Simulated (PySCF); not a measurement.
```xyz
6
charge 0, multiplicity 1
Tc    0.0000   -0.0391   -0.0212
N    -0.0007   -1.4461   -0.7841
F     0.0013   -0.5402    1.7549
F     1.8003    0.3178    0.1710
F    -0.0010    1.1760   -1.4102
F    -1.8000    0.3180    0.1737
```

The computed structure is the end point of a B3LYP/def2-SVP with core potentials optimisation.

What structure does this define?

The molecule is TcNF₄. The point group is C4v. Coordination: 1 Tc square pyramidal.

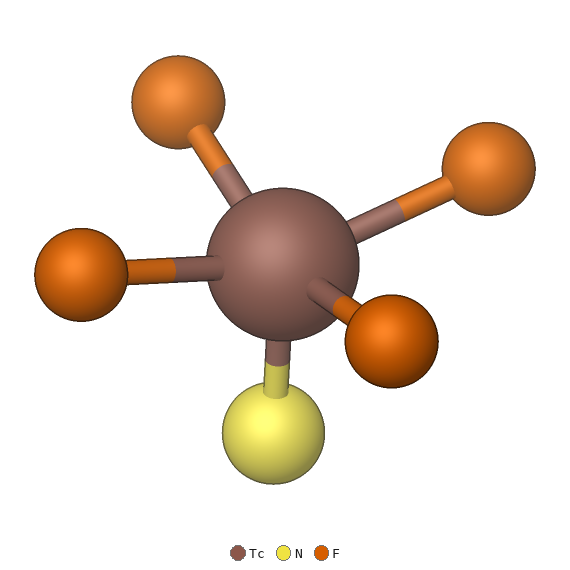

The search tried a few shapes and spins; others may lie lower.

Run time: the calculation behind this (6 atoms in its input) needed 25 s (wall time) on 4 threads (processor not recorded).
